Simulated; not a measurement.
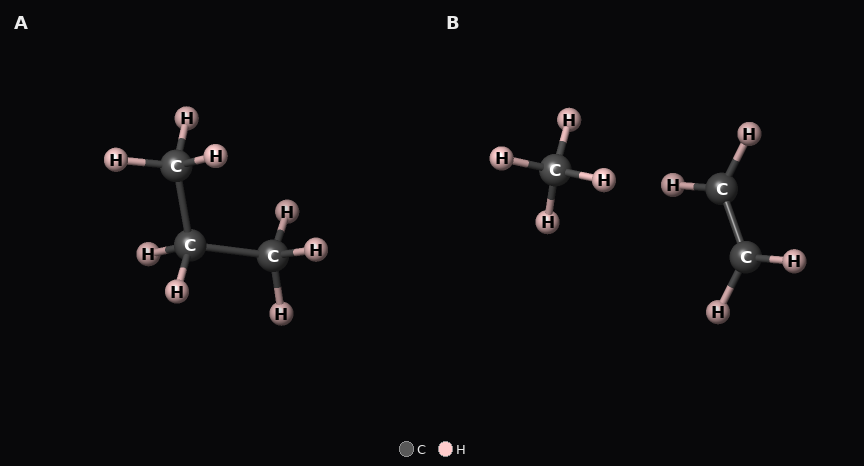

2 stationary structures of one formula. Geometries: PBE-D4/def2-SVP. Electronic energies: PBE-D4/def2-SVP, without zero-point energy. No frequency run is at hand to confirm each as a minimum. Each is one conformer, not always the lowest.

**Which is lowest in energy, and by how much?**

A is lowest; B lies 117.0 kJ/mol above it.

Of two timed runs behind this (inputs of 11 atoms), the shorter took 13 s of wall time and the longer 14 s, on 2 threads of Arm Neoverse V2. The hosts were shared, and the program was a development build.
